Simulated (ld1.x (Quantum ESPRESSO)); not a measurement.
## Pseudopotential generation for Fr (part 2 of 2)

Continued. System: francium (Fr, Z = 87), core [Xe] 4f14 5d10, reference valence 6s2 6p6 6d0 7s1 7p0, valence charge 9. Method: TM potential, LDA (PZ), scalar-relativistic, made with ld1.x (Quantum ESPRESSO) 7.5.

### Output of the test run (extracts), continued
```
     ---------------------- Testing the pseudopotential ----------------------

     Fr
     scalar relativistic calculation

     atomic number is 87.00   valence charge is  9.00
     dft =PZ   lsd =0 sic =0 latt =0  beta=0.20 tr2=1.0E-14
     mesh =1287 r(mesh) = 100.39294 xmin = -7.00 dx = 0.01250

     n l     nl             e AE (Ry)        e PS (Ry)    De AE-PS (Ry)
     1 0     6S   1( 2.00)       -2.14598       -2.14810        0.00211
     2 1     6P   1( 6.00)       -0.94357       -0.94508        0.00151
     3 2     6D   1( 1.00)       -0.04811       -0.04848        0.00037
     2 0     7S   1( 0.00)       -0.19330       -0.19495        0.00164
     3 1     7P   1( 0.00)       -0.07192       -0.07192        0.00000

     eps = 8.2E-16  iter = 12

     Etot =  -48492.060233 Ry,  -24246.030117 Ha, -659768.090433 eV
     Etotps =   -38.426415 Ry,     -19.213207 Ha,    -522.818004 eV
     dEtot_ae =       0.146422 Ry
     dEtot_ps =       0.147748 Ry,   Delta E=      -0.001326 Ry

     Ekin =       9.193626 Ry,       4.596813 Ha,     125.085656 eV
     Encl =     -82.141979 Ry,     -41.070990 Ha,   -1117.598559 eV
     Ehrt =      30.169216 Ry,      15.084608 Ha,     410.473099 eV
     Ecxc =      -5.756907 Ry,      -2.878454 Ha,     -78.326711 eV
     Epseu=      10.109629 Ry,       5.054815 Ha,     137.548511 eV

     ---------------------- End of pseudopotential test ----------------------

     ---------------------- Testing the pseudopotential ----------------------

     Fr
     scalar relativistic calculation

     atomic number is 87.00   valence charge is  9.00
     dft =PZ   lsd =0 sic =0 latt =0  beta=0.20 tr2=1.0E-14
     mesh =1287 r(mesh) = 100.39294 xmin = -7.00 dx = 0.01250

     n l     nl             e AE (Ry)        e PS (Ry)    De AE-PS (Ry)
     1 0     6S   1( 1.00)       -2.84552       -3.41188        0.56636  !
     2 1     6P   1( 6.00)       -1.57511       -1.58322        0.00811  !
     3 2     6D   1( 0.00)       -0.46192       -0.46192        0.00000
     2 0     7S   1( 1.00)       -0.57369       -0.74580        0.17211  !
     3 1     7P   1( 0.00)       -0.34721       -0.34721        0.00000

     eps = 4.7E-15  iter = 31

     Etot =  -48489.738104 Ry,  -24244.869052 Ha, -659736.496261 eV
     Etotps =   -13.657002 Ry,      -6.828501 Ha,    -185.812981 eV
     dEtot_ae =       2.468551 Ry
     dEtot_ps =      24.917160 Ry,   Delta E=     -22.448609 Ry

     Ekin =     -13.657002 Ry,      -6.828501 Ha,    -185.812981 eV
     Encl =       0.000000 Ry,       0.000000 Ha,       0.000000 eV
     Ehrt =       0.000000 Ry,       0.000000 Ha,       0.000000 eV
     Ecxc =       0.000000 Ry,       0.000000 Ha,       0.000000 eV

     ---------------------- End of pseudopotential test ----------------------

     ---------------------- Testing the pseudopotential ----------------------

     Fr
     scalar relativistic calculation

     atomic number is 87.00   valence charge is  9.00
     dft =PZ   lsd =1 sic =0 latt =0  beta=0.20 tr2=1.0E-14
     mesh =1287 r(mesh) = 100.39294 xmin = -7.00 dx = 0.01250

     n l     nl             e AE (Ry)        e PS (Ry)    De AE-PS (Ry)
     1 0     6S   1( 1.00)       -2.10727       -2.10809        0.00082
     2 1     6P   1( 3.00)       -0.90714       -0.90753        0.00039
     3 2     6D   1( 0.00)       -0.03125       -0.03125       -0.00000
     2 0     7S   1( 1.00)       -0.18325       -0.18445        0.00120
     3 1     7P   1( 0.00)       -0.05446       -0.05446        0.00000
     1 0     6S   2( 1.00)       -2.10526       -2.10437       -0.00088
     2 1     6P   2( 3.00)       -0.90138       -0.90092       -0.00046
     3 2     6D   2( 0.00)       -0.00522       -0.00525        0.00003
     2 0     7S   2( 0.00)       -0.14855       -0.14970        0.00115
     3 1     7P   2( 0.00)       -0.03054       -0.03054        0.00000

     eps = 8.7E-15  iter = 17

     Etot =  -48492.214313 Ry,  -24246.107157 Ha, -659770.186803 eV
     Etotps =   -38.581848 Ry,     -19.290924 Ha,    -524.932782 eV
     dEtot_ae =      -0.007658 Ry
     dEtot_ps =      -0.007686 Ry,   Delta E=       0.000027 Ry

     Ekin =       9.117530 Ry,       4.558765 Ha,     124.050317 eV
     Encl =     -82.687983 Ry,     -41.343991 Ha,   -1125.027318 eV
     Ehrt =      30.527355 Ry,      15.263677 Ha,     415.345824 eV
     Ecxc =      -5.785234 Ry,      -2.892617 Ha,     -78.712113 eV
     Epseu=      10.246483 Ry,       5.123242 Ha,     139.410508 eV

     ---------------------- End of pseudopotential test ----------------------

     ---------------------- Testing the pseudopotential ----------------------

     Fr
     scalar relativistic calculation

     atomic number is 87.00   valence charge is  9.00
     dft =PZ   lsd =1 sic =0 latt =0  beta=0.20 tr2=1.0E-14
     mesh =1287 r(mesh) = 100.39294 xmin = -7.00 dx = 0.01250

     n l     nl             e AE (Ry)        e PS (Ry)    De AE-PS (Ry)
     1 0     6S   1( 1.00)       -2.29478       -2.29641        0.00163
     2 1     6P   1( 3.00)       -1.09165       -1.09278        0.00113
     3 2     6D   1( 0.00)       -0.16431       -0.16465        0.00034
     2 0     7S   1( 0.50)       -0.31677       -0.31859        0.00182
     3 1     7P   1( 0.00)       -0.15744       -0.15744        0.00000
     1 0     6S   2( 1.00)       -2.29352       -2.29409        0.00057
     2 1     6P   2( 3.00)       -1.08807       -1.08868        0.00061
     3 2     6D   2( 0.00)       -0.14641       -0.14676        0.00035
     2 0     7S   2( 0.00)       -0.29500       -0.29681        0.00182
     3 1     7P   2( 0.00)       -0.13976       -0.13976        0.00000

     eps = 8.4E-15  iter = 14

     Etot =  -48492.089547 Ry,  -24246.044774 Ha, -659768.489273 eV
     Etotps =   -38.456327 Ry,     -19.228164 Ha,    -523.224988 eV
     dEtot_ae =       0.117108 Ry
     dEtot_ps =       0.117835 Ry,   Delta E=      -0.000727 Ry

     Ekin =       9.052978 Ry,       4.526489 Ha,     123.172046 eV
     Encl =     -80.939104 Ry,     -40.469552 Ha,   -1101.232604 eV
     Ehrt =      28.893899 Ry,      14.446950 Ha,     393.121525 eV
     Ecxc =      -5.668543 Ry,      -2.834271 Ha,     -77.124452 eV
     Epseu=      10.204441 Ry,       5.102221 Ha,     138.838498 eV

     ---------------------- End of pseudopotential test ----------------------
```

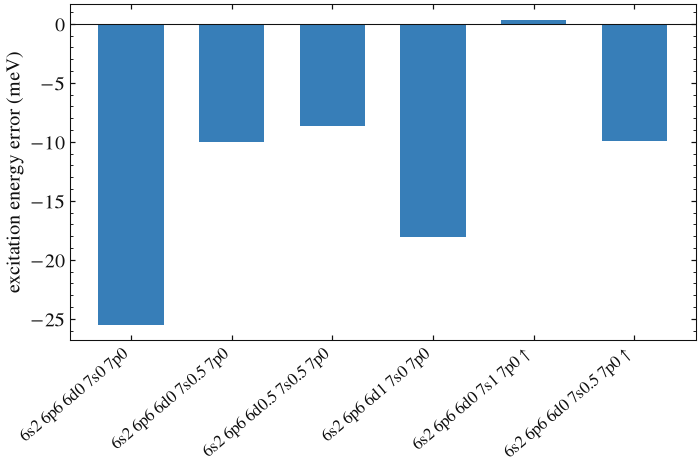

Fig. 2: Errors, all-electron minus pseudo, of the energies of valence configurations relative to the unpolarised reference 6s2 6p6 6d0 7s1 7p0. An arrow marks spin-polarised runs filled by Hund’s rule. Not all tests gave a result: 3 of 9 tests not solved.

- Worst configuration: 6s2 6p6 6d0 7s0 7p0 (charge +1): the error is -26 meV on an all-electron energy of +4.19 eV relative to the reference, or 0.61 %.
- Errors in meV: 6s2 6p6 6d0 7s0 7p0: -26; 6s2 6p6 6d0 7s0.5 7p0: -10.0; 6s2 6p6 6d0.5 7s0.5 7p0: -8.7; 6s2 6p6 6d1 7s0 7p0: -18; 6s2 6p6 6d0 7s1 7p0 ↑: +0.4; 6s2 6p6 6d0 7s0.5 7p0 ↑: -9.9.
- Configurations within 10 meV and within 50 meV: 4 and 6 of 6. The potential isn't sound: its ghost test gives ghost states below the valence levels: s at -124.9 eV, p at -18.8 eV.

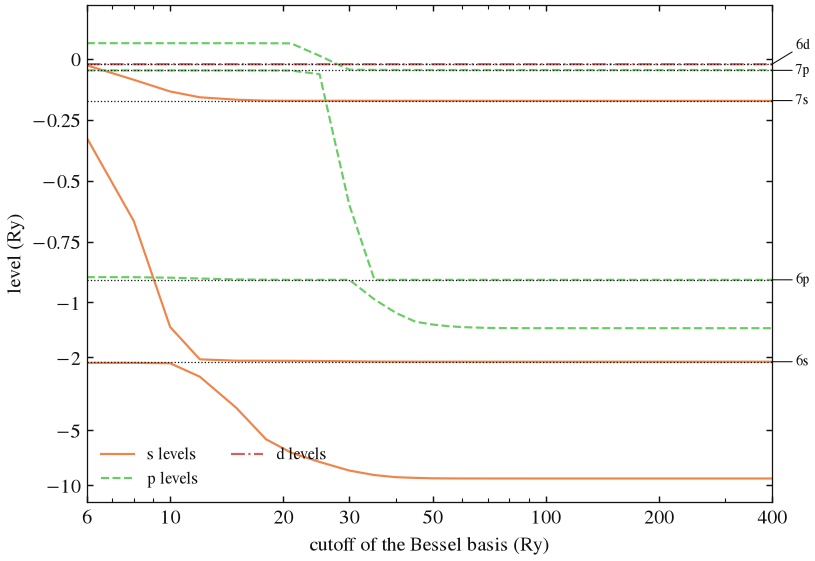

Fig. 3: The pseudo-atom Hamiltonian at the reference potential is diagonalised in spherical Bessel functions (20 bohr box) up to the cutoff. Curves: the lowest levels of each channel that holds a bound state. Dotted lines: the all-electron valence levels.

- Ghost states: below the valence levels: s at -124.9 eV, p at -18.8 eV. A ghost is a state of the pseudo-atom that lies below a valence level of its channel, or is bound in a channel without one, and matches no all-electron valence level; bound levels above the valence ones can be real empty states. In Ry: s -9.18, p -1.38.
- Onset of the ghost: the lowest s curve lies clearly below the lowest valence level of its channel from about 12 Ry on and ends at -9.18 Ry.
- All-electron valence levels: 6s: -2.11 Ry; 7s: -0.17 Ry; 6p: -0.91 Ry; 7p: -0.05 Ry; 6d: -0.02 Ry.

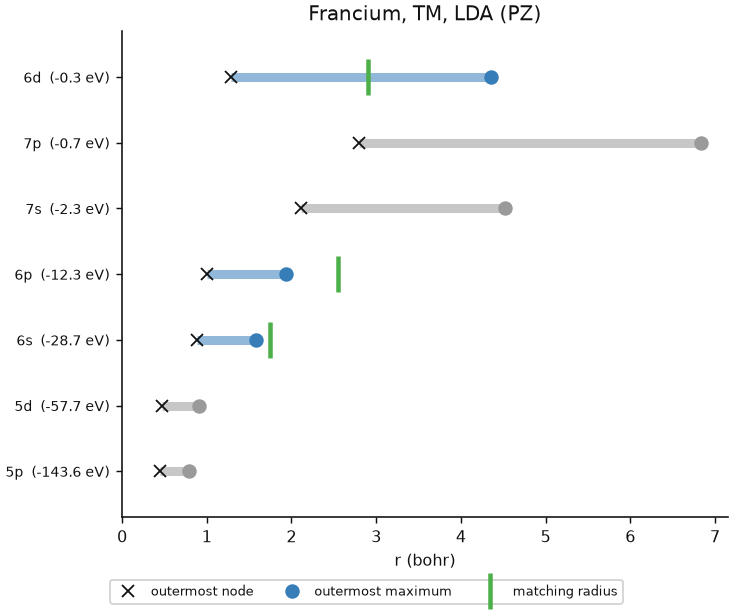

Fig. 4: Outer shells of the all-electron reference atom: each bar runs from the outermost node (or the nucleus) to the outermost maximum of u(r); the tick is the radius chosen for the pseudo-wave. Shells without a tick have no pseudo-wave of their own. Levels, nodes and maxima are from ld1.x, scalar-relativistic.

- Radii against the shells: 6s: 1.75 bohr, outside the maximum; 6p: 2.55 bohr, outside the maximum; 6d: 2.90 bohr, between node and maximum.

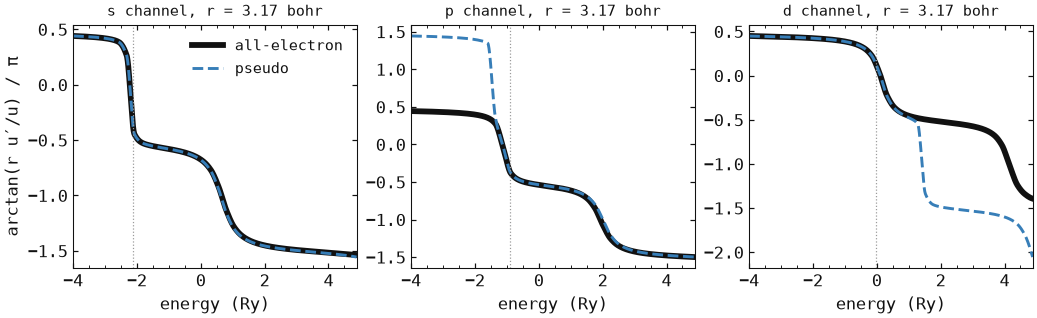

Fig. 5: Unwrapped phase arctan(r u′/u) in units of π against energy, all-electron (solid) and pseudo (dashed); the pseudo phase is matched to the all-electron one at the reference energy. Here u = r R(r). A near-vertical step is a level narrower than the spacing of the points behind the curves. The dotted line marks the reference energy of the channel.

- Ghost states: Going away from the reference energies, the phases part by more than π/2 in: p at about -1.5 Ry (below its reference energy, pseudo phase higher, at the flagged ghost); d at about 1.4 Ry (above its reference energy, pseudo phase lower). Such a step is either a state that only one of the two atoms has or an ordinary level shifted in energy. The separate test gives: ghost states below the valence levels: s at -124.9 eV, p at -18.8 eV. The other bound ghosts lie below the range of the plot.
- Range over which the phases agree within 0.05 rad: s: up to about 0.5 Ry; p: between about -1.2 and 1.4 Ry; d: up to about 0.9 Ry.

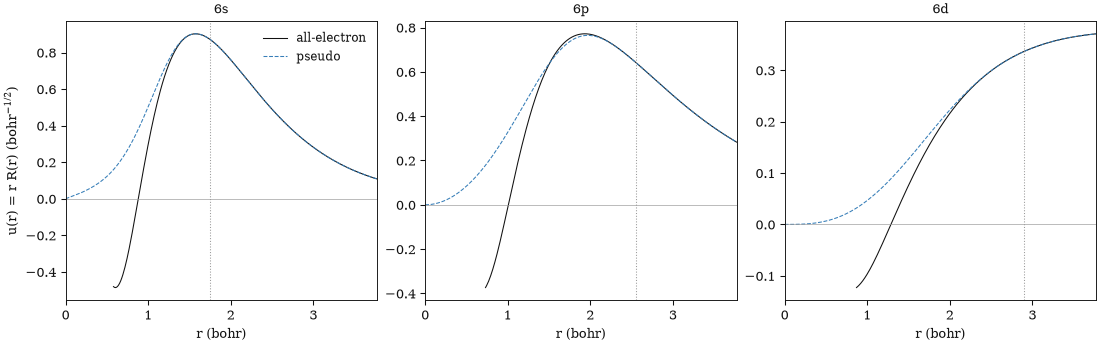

Fig. 6: All-electron valence functions (solid) with their pseudo partners (dashed). Dotted lines mark the matching radii. The innermost oscillations of some all-electron curves aren't drawn. Pseudo-waves: 6s has no node; 6p has no node; 6d has no node.

### Key numbers

- outcome: generated, with a ghost state; ld1.x warns of wrong node counts
- cutoffs needed: 35 Ry and 70 Ry (the cutoffs, on a coarse ladder, from which the occupation-weighted sum of valence levels, in a spherical-Bessel basis at the reference potential, stays within 10 and 1 mRy of its value at 400 Ry); ghost states and empty shells don't enter this sum
- ghost test: ghost states below the valence levels: s at -124.9 eV, p at -18.8 eV (spherical-Bessel basis up to 400 Ry, 20 bohr box)
- configuration tests: 3 of 9 tests not solved
- largest excitation error among the tests solved: -26 meV (all-electron minus pseudo) for 6s2 6p6 6d0 7s0 7p0
- range over which the phases arctan(r u′/u) at the test radius agree within 0.05 rad (a looser test near the poles than one of phase shifts): s: up to about 0.5 Ry; p: between about -1.2 and 1.4 Ry; d: up to about 0.9 Ry
- wall time: 3.3 s

### Notes

The potential has a bound ghost state, so it can't be used as it stands. ld1.x warns that it found 2 nodes in place of 1 for the p state with pseudo n = 3. It picks states by counting nodes, so it can end on another state than the one meant.
